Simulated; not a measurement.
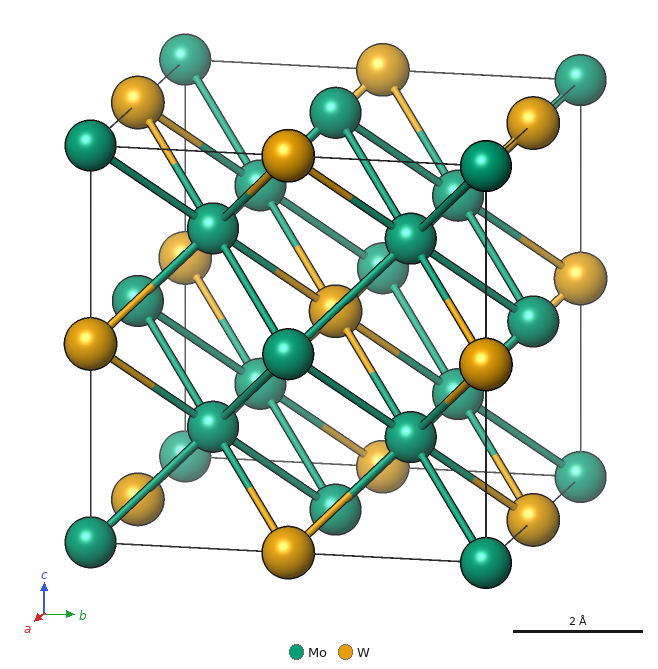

The image is a ball-and-stick drawing of a crystal, viewed slightly off an axis. One conventional unit cell is framed, with atoms on its boundary repeated.

Mo3W, D0₃ (BiF₃ or Fe₃Al type), space group Fm-3m (No. 225), a = 6.332 Å, b = 6.332 Å, c = 6.332 Å, α = 90.00°, β = 90.00°, γ = 90.00°. The structure was taken from a structure type filled with these elements by a generator (whether the compound takes this form wasn't checked). Earlier steps of the study may have refined or changed the cell and positions. It was run through an electronic-structure code as a DFT input.

This one geometry was computed with an electronic-structure code (DFT, plane waves, PAW) at three levels of theory: r2SCAN, PBE with spin-orbit coupling and PBE.

> Which level gives the highest pressure at this volume, and what does that say about its equilibrium volume?

Highest: PBE with spin-orbit coupling (0.1 GPa) and PBE (0.0 GPa), which points to the largest equilibrium volume. Lowest, with the smallest volume: r2SCAN (-2.9 GPa). Levels within 0.5 GPa of each other can't be told apart.

> How does the band gap change with the level of theory?

All levels give a metal.

> Collect the results in a table.

| level | cutoff (eV) | k-mesh of the run's cell | gap (eV) | pressure (GPa) |
| --- | --- | --- | --- | --- |
| r2SCAN | 500 | 12×12×12 | metal | -2.9 |
| PBE with spin-orbit coupling | 420 | 12×12×12 | metal | 0.1 |
| PBE | 420 | 12×12×12 | metal | 0.0 |

Gaps are taken on the k-mesh, the band path or extra points of each run.

Wall-clock times with 4 atoms in the input: PBE single point, 33 s; r2SCAN single point, 43 s; PBE single point with spin-orbit coupling, 53 s. They ran on one thread of Intel Xeon 6975P-C (Granite Rapids). Launch command: `dft run input.yaml --threads 1 --pin off --max-ram 2560MiB --backend cpu --events-out ev --progress --plain --runs-dir out`. The times give a sense of scale, and aren't a controlled comparison. The hosts were shared with other jobs. The program was a development build.
